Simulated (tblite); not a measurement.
**CH19BN2O5Si6: geometry relaxation (part 1 of 2)**

CH19BN2O5Si6, SMILES N[Si](O[SiH3])(OB(O)O)[Si](C[SiH3])(N[SiH3])O[SiH3], computed with GFN2-xTB geometry optimisation, gas phase (tblite 0.8.0).

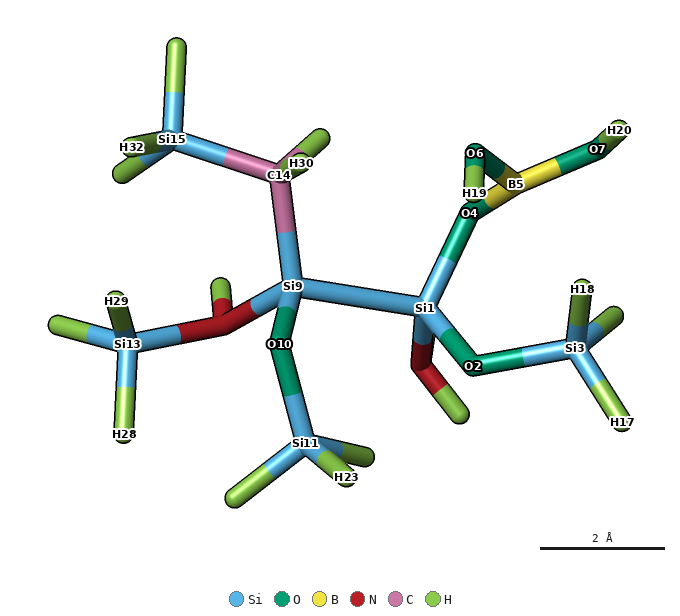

**Figure 1.** The starting structure (stick view, seen on its broad side; atoms are numbered from 1 in the order of the input).

The input
```
{"job": {"kind": "relax", "xc": "GFN2-xTB", "basis": "xTB"}, "charge": 0, "multiplicity": 1}
Si     0.837515    -0.774980    -0.910699
O      1.608447    -1.791927     0.207437
Si     3.284134    -1.964760     0.014623
O      1.861291     0.455463    -1.534250
B      2.970213     0.799260    -0.626743
O      2.778383     1.588473     0.577389
O      4.289369     0.922430    -1.283709
N      0.157091    -1.786046    -2.202683
Si    -0.917912     0.236409     0.094199
O     -1.017794    -0.441260     1.671087
Si    -1.089725    -2.125134     1.629527
N     -2.438910    -0.160111    -0.765858
Si    -3.777072     0.076360     0.376948
C     -0.584109     2.061907     0.144580
Si    -2.081444     3.104694     0.321153
H      3.690222    -1.785278    -1.420802
H      3.773594    -3.292631     0.406675
H      3.917169    -0.976200     0.916329
H      2.769937     1.060540     1.400259
H      4.905510     1.212278    -0.559068
H      0.201165    -1.297242    -3.129139
H      0.531339    -2.740074    -2.221900
H     -0.309869    -2.716439     2.768911
H     -2.453093    -2.664341     1.795105
H     -0.524629    -2.725905     0.411063
H     -2.534928     0.353303    -1.652226
H     -4.983955     0.610602    -0.318615
H     -4.143048    -1.252254     0.926419
H     -3.461523     0.937367     1.547892
H      0.051112     2.249372     1.035080
H      0.024634     2.361834    -0.735596
H     -2.403314     3.307748     1.761210
H     -1.681080     4.479459    -0.143489
H     -3.245151     2.701249    -0.442061
```

The first line tells a small driver script what to run in tblite; the rest is the geometry in Å.

Machine: 1 CPU thread, shared host.

Launch command:
```bash
OMP_NUM_THREADS=1 python <driver script> task.json out
```

The program's output
```
step      E/eV     max force
  0   -1360.00298    3.791
  1   -1360.94226    2.606
  2   -1361.55443    1.787
  3   -1361.68538    0.828
  4   -1361.79622    0.730
  5   -1361.87118    0.727
  6   -1361.98524    0.690
  7   -1362.05906    0.493
  8   -1362.12556    0.635
  9   -1362.18269    0.552
 10   -1362.24445    0.515
 11   -1362.30547    0.490
 12   -1362.38614    0.505
 13   -1362.47346    0.628
 14   -1362.54611    0.741
 15   -1362.61444    0.708
 16   -1362.67874    0.682
 17   -1362.70158    1.561
 18   -1362.76499    0.408
 19   -1362.79689    0.333
 20   -1362.83495    0.375
 21   -1362.85325    0.394
 22   -1362.88171    0.288
 23   -1362.89997    0.249
 24   -1362.91536    0.359
 25   -1362.92555    0.417
 26   -1362.93797    0.318
 27   -1362.95144    0.232
 28   -1362.96734    0.204
 29   -1362.97844    0.238
 30   -1362.99950    0.314
 31   -1363.02005    0.292
 32   -1363.04278    0.280
 33   -1363.05864    0.273
 34   -1363.06981    0.209
 35   -1363.07804    0.248
 36   -1363.08709    0.224
 37   -1363.09839    0.264
 38   -1363.11275    0.261
 39   -1363.12780    0.218
 40   -1363.14106    0.212
 41   -1363.15326    0.237
 42   -1363.16521    0.223
 43   -1363.17753    0.213
 44   -1363.18927    0.185
 45   -1363.19946    0.197
 46   -1363.20786    0.172
 47   -1363.21511    0.143
 48   -1363.22237    0.178
 49   -1363.22966    0.172
 50   -1363.23655    0.132
 51   -1363.24239    0.141
 52   -1363.24691    0.155
 53   -1363.25098    0.160
 54   -1363.25546    0.148
 55   -1363.26188    0.139
 56   -1363.26691    0.167
 57   -1363.27240    0.139
 58   -1363.27675    0.131
 59   -1363.28061    0.110
 60   -1363.28417    0.130
 61   -1363.28762    0.122
 62   -1363.29062    0.106
 63   -1363.29328    0.092
 64   -1363.29652    0.133
 65   -1363.30048    0.170
 66   -1363.30410    0.155
 67   -1363.30697    0.134
 68   -1363.30916    0.090
 69   -1363.31158    0.106
 70   -1363.31379    0.109
 71   -1363.31644    0.130
 72   -1363.31964    0.117
 73   -1363.32306    0.137
 74   -1363.32660    0.137
 75   -1363.32942    0.109
 76   -1363.33169    0.129
 77   -1363.33374    0.113
 78   -1363.33656    0.130
 79   -1363.33956    0.139
 80   -1363.34283    0.128
 81   -1363.34573    0.169
 82   -1363.35000    0.189
 83   -1363.35369    0.149
 84   -1363.35562    0.237
 85   -1363.35764    0.081
 86   -1363.35892    0.093
 87   -1363.36135    0.111
 88   -1363.36326    0.114
 89   -1363.36500    0.086
 90   -1363.36652    0.093
 91   -1363.36819    0.088
 92   -1363.37032    0.107
 93   -1363.37244    0.082
 94   -1363.37419    0.075
 95   -1363.37606    0.077
 96   -1363.37806    0.102
 97   -1363.37984    0.094
 98   -1363.38161    0.121
 99   -1363.38318    0.095
100   -1363.38487    0.077
101   -1363.38603    0.070
102   -1363.38758    0.064
103   -1363.38875    0.084
104   -1363.38989    0.077
105   -1363.39093    0.073
106   -1363.39190    0.053
107   -1363.39270    0.073
108   -1363.39342    0.069
109   -1363.39417    0.052
110   -1363.39526    0.058
111   -1363.39591    0.053
112   -1363.39680    0.056
113   -1363.39758    0.067
114   -1363.39845    0.061
115   -1363.39932    0.059
116   -1363.40005    0.050
117   -1363.40065    0.052
118   -1363.40133    0.074
119   -1363.40231    0.071
120   -1363.40347    0.092
121   -1363.40449    0.081
122   -1363.40536    0.067
123   -1363.40639    0.093
124   -1363.40785    0.089
125   -1363.41034    0.106
126   -1363.41183    0.067
127   -1363.41272    0.093
128   -1363.41338    0.059
129   -1363.41425    0.058
130   -1363.41590    0.062
131   -1363.41674    0.062
132   -1363.41761    0.067
133   -1363.41846    0.082
134   -1363.41944    0.060
135   -1363.42046    0.071
136   -1363.42146    0.061
137   -1363.42275    0.074
138   -1363.42425    0.104
139   -1363.42558    0.117
140   -1363.42682    0.091
141   -1363.42787    0.091
142   -1363.42905    0.065
143   -1363.43015    0.064
144   -1363.43126    0.079
145   -1363.43237    0.064
146   -1363.43355    0.068
147   -1363.43469    0.086
148   -1363.43591    0.079
149   -1363.43718    0.062
150   -1363.43823    0.062
151   -1363.43928    0.064
152   -1363.44025    0.054
153   -1363.44115    0.067
154   -1363.44210    0.085
155   -1363.44314    0.072
156   -1363.44451    0.074
157   -1363.44617    0.085
158   -1363.44833    0.105
159   -1363.45091    0.127
160   -1363.45384    0.109
161   -1363.45620    0.172
162   -1363.45910    0.122
163   -1363.46158    0.117
164   -1363.46453    0.111
165   -1363.46665    0.100
166   -1363.46845    0.099
167   -1363.47041    0.113
168   -1363.47185    0.076
169   -1363.47315    0.093
170   -1363.47452    0.086
171   -1363.47547    0.058
172   -1363.47698    0.072
173   -1363.47821    0.072
174   -1363.47944    0.088
175   -1363.48054    0.053
176   -1363.48155    0.055
177   -1363.48238    0.059
178   -1363.48336    0.067
179   -1363.48449    0.063
180   -1363.48569    0.067
181   -1363.48673    0.061
182   -1363.48753    0.060
183   -1363.48826    0.049
184   -1363.48899    0.049
185   -1363.48983    0.053
186   -1363.49069    0.077
187   -1363.49145    0.066
188   -1363.49202    0.038
189   -1363.49253    0.035
190   -1363.49306    0.047
191   -1363.49366    0.047
192   -1363.49419    0.040
193   -1363.49461    0.035
194   -1363.49499    0.033
195   -1363.49542    0.041
196   -1363.49593    0.040
197   -1363.49643    0.038
198   -1363.49684    0.038
199   -1363.49718    0.034
200   -1363.49753    0.035
201   -1363.49753    0.035
202   -1363.50659    0.111
203   -1363.51240    0.201
204   -1363.51703    0.191
205   -1363.52078    0.194
206   -1363.52581    0.130
207   -1363.53028    0.207
208   -1363.53497    0.150
209   -1363.53958    0.202
210   -1363.54401    0.204
211   -1363.54825    0.207
212   -1363.55024    0.272
213   -1363.55311    0.195
214   -1363.55400    0.262
215   -1363.54565    0.388
216   -1363.55392    0.292
217   -1363.55698    0.241
218   -1363.55722    0.228
219   -1363.55961    0.374
220   -1363.56079    0.261
221   -1363.55853    0.236
222   -1363.56084    0.297
223   -1363.55864    0.470
224   -1363.55957    0.341
225   -1363.56132    0.302
226   -1363.56068    0.293
227   -1363.56337    0.209
228   -1363.56215    0.240
229   -1363.56598    0.159
230   -1363.56248    0.282
231   -1363.56563    0.219
232   -1363.56312    0.259
233   -1363.56943    0.140
234   -1363.56906    0.126
235   -1363.57083    0.050
236   -1363.57112    0.110
237   -1363.57211    0.098
238   -1363.57383    0.085
239   -1363.57534    0.090
240   -1363.57377    0.183
241   -1363.57436    0.153
242   -1363.57004    0.277
243   -1363.57536    0.154
244   -1363.57164    0.227
245   -1363.57706    0.094
246   -1363.57437    0.194
247   -1363.57821    0.032
248   -1363.57801    0.099
249   -1363.57855    0.055
250   -1363.57831    0.091
251   -1363.57899    0.040
252   -1363.57867    0.068
253   -1363.57936    0.031
254   -1363.57935    0.065
255   -1363.57974    0.027
256   -1363.57969    0.049
257   -1363.58007    0.029
258   -1363.58011    0.042
259   -1363.58030    0.019
260   -1363.58031    0.050
261   -1363.58043    0.017
262   -1363.58047    0.032
263   -1363.58055    0.017
264   -1363.58058    0.022
265   -1363.58063    0.012
266   -1363.58065    0.012
267   -1363.58069    0.010
268   -1363.58074    0.016
269   -1363.58077    0.016
270   -1363.58081    0.012
271   -1363.58085    0.013
272   -1363.58075    0.053
273   -1363.58090    0.018
274   -1363.58093    0.012
275   -1363.58099    0.008
276   -1363.58091    0.061
277   -1363.58109    0.011
278   -1363.58113    0.013
279   -1363.58113    0.053
280   -1363.58126    0.013
281   -1363.58132    0.013
282   -1363.58132    0.013
283   -1363.58151    0.005
```

Trajectory as extended XYZ (Å, eV, eV/Å), 6 of the 27 frames kept, from step=0 to step=283
```
34
Properties=species:S:1:pos:R:3:forces:R:3 step=0 energy=-1360.00298
Si    0.8375   -0.7750   -0.9107   -0.4280   0.0120  -0.7510
O     1.6084   -1.7919    0.2074    1.9140   0.7820  -1.4610
Si    3.2841   -1.9648    0.0146   -0.7080  -0.2320  -0.1330
O     1.8613    0.4555   -1.5342    1.7140  -1.1710   3.1720
B     2.9702    0.7993   -0.6267    0.0920   2.4310  -2.5100
O     2.7784    1.5885    0.5774    0.3330  -2.4110  -0.9370
O     4.2894    0.9224   -1.2837   -2.0100  -0.2390   2.9390
N     0.1571   -1.7860   -2.2027    1.2170   1.0400  -0.1320
Si   -0.9179    0.2364    0.0942   -0.1650  -1.4460   0.2820
O    -1.0178   -0.4413    1.6711   -0.0950  -1.0850  -1.7400
Si   -1.0897   -2.1251    1.6295    0.2420  -0.2020   0.7860
N    -2.4389   -0.1601   -0.7659    0.1370   1.0890   0.9080
Si   -3.7771    0.0764    0.3769   -0.4190  -0.5070  -0.1390
C    -0.5841    2.0619    0.1446    1.4560   0.2980   0.3570
Si   -2.0814    3.1047    0.3212   -0.4870   2.0770   0.5440
H     3.6902   -1.7853   -1.4208   -0.2110  -0.1150   0.7090
H     3.7736   -3.2926    0.4067   -0.4390   0.1200   0.0450
H     3.9172   -0.9762    0.9163   -0.1220  -0.1750  -0.0890
H     2.7699    1.0605    1.4003   -0.1620   0.6040  -0.8010
H     4.9055    1.2123   -0.5591   -0.6560  -0.2270  -1.2820
H     0.2012   -1.2972   -3.1291   -0.0260  -1.0630   1.0890
H     0.5313   -2.7401   -2.2219   -0.2390   0.6040  -0.4140
H    -0.3099   -2.7164    2.7689   -0.1980   0.6600  -0.2900
H    -2.4531   -2.6643    1.7951    0.1410   0.3920  -0.0190
H    -0.5246   -2.7259    0.4111   -0.3460   0.1290   0.2340
H    -2.5349    0.3533   -1.6522    0.0360  -0.5420   0.6530
H    -4.9840    0.6106   -0.3186    0.4820  -0.0860   0.0640
H    -4.1430   -1.2523    0.9264    0.1040   0.2820  -0.2630
H    -3.4615    0.9374    1.5479   -0.1920  -0.2020  -0.3680
H     0.0511    2.2494    1.0351   -0.1480   0.0350  -0.5510
H     0.0246    2.3618   -0.7356   -0.3970  -0.2980   0.5690
H    -2.4033    3.3077    1.7612   -0.0390  -0.1480  -0.3670
H    -1.6811    4.4795   -0.1435   -0.2020  -0.3920   0.0670
H    -3.2452    2.7012   -0.4421   -0.1780  -0.0110  -0.1700
```

Run time: the GFN2-xTB geometry optimisation behind this (34 atoms in its input) took 73 s of wall time on one thread of Arm Neoverse V1. The machine was shared, so the time is rough.
